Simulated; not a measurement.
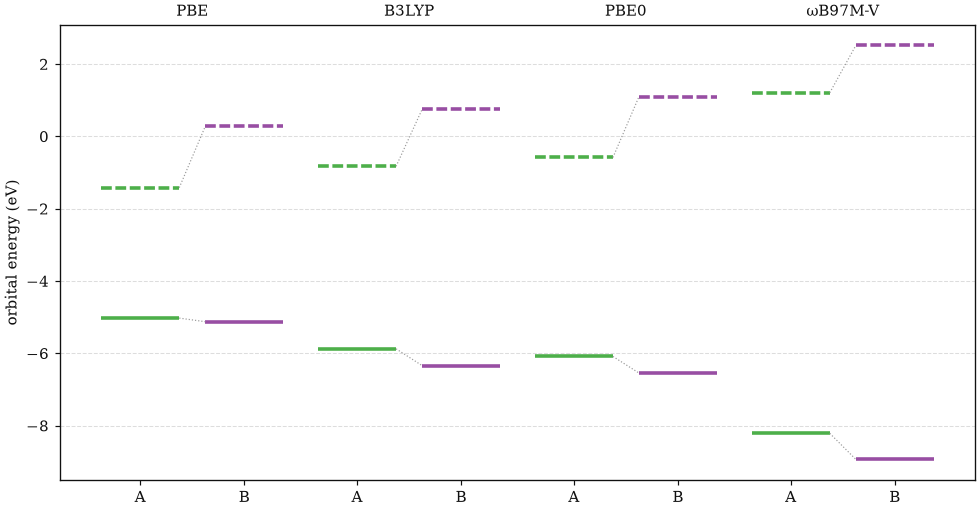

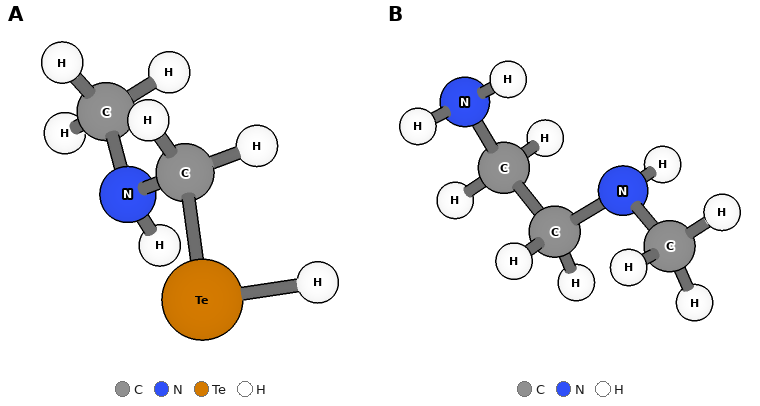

One change: A, C₂H₇NTe (SMILES CNC[TeH]), becomes B, C₃H₁₀N₂ (SMILES CNCCN). TeH on C is replaced by CH₄N (bound through C). HOMO (solid) and LUMO (dashed) computed in def2-TZVPP at PBE0-D4/def2-TZVP geometries, both minima by their frequencies, gas phase. Empty levels above zero depend strongly on the basis.

Q: What does the change do to HOMO and LUMO?

A: PBE: the HOMO falls by 0.10 eV, the LUMO rises by 1.70 eV, and the separation goes from 3.61 to 5.40 eV. B3LYP: the HOMO falls by 0.46 eV, the LUMO rises by 1.58 eV, and the separation goes from 5.05 to 7.09 eV. PBE0: the HOMO falls by 0.46 eV, the LUMO rises by 1.68 eV, and the separation goes from 5.50 to 7.64 eV. ωB97M-V: the HOMO falls by 0.72 eV, the LUMO rises by 1.31 eV, and the separation goes from 9.42 to 11.45 eV.

Q: Do the functionals agree on the effect?

A: They agree on the direction for both levels; the HOMO shift lies between −0.72 and −0.10 eV and the LUMO shift between 1.31 and 1.70 eV, while the separations themselves differ by up to 6.0 eV between functionals.

Caveats: core potentials past krypton; spin-orbit coupling is left out, and with Te it can shift these values; one conformer of each flexible molecule.
